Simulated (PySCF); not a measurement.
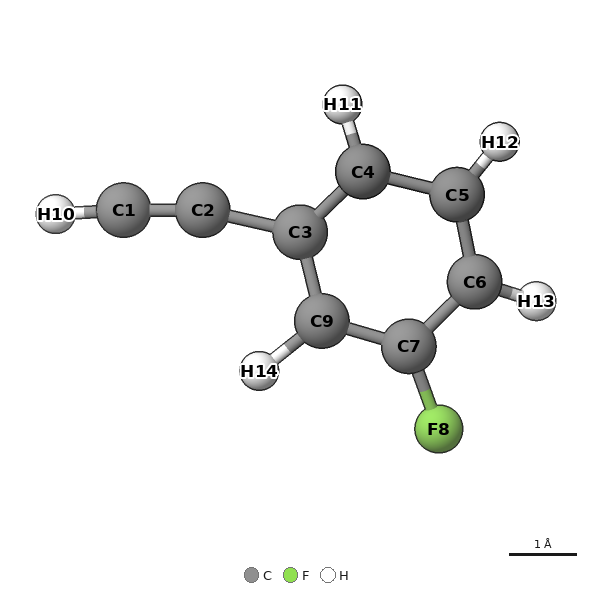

The view is orthographic, and the bar gives the scale. Geometry: a frame of a GFN2-xTB molecular-dynamics simulation, not a minimum.

Reconstruct the coordinates (Å) as seen: x to the right, y up, z towards the viewer, origin at the mean of the atomic positions.

```xyz
14
C8H5F
C   -3.26   0.63  -0.24
C   -2.08   0.63  -0.05
C   -0.62   0.30   0.00
C    0.32   1.20   0.44
C    1.72   0.86   0.32
C    1.99  -0.44   0.07
C    1.00  -1.41   0.01
F    1.45  -2.64  -0.41
C   -0.30  -1.03   0.04
H   -4.27   0.57  -0.56
H    0.01   2.20   0.37
H    2.36   1.65   0.45
H    2.91  -0.73  -0.46
H   -1.23  -1.78   0.01
```

The PBE0/pcSseg-1 NMR shielding run behind this (14 atoms in its input) took 58 s of wall time on one thread (processor not recorded).
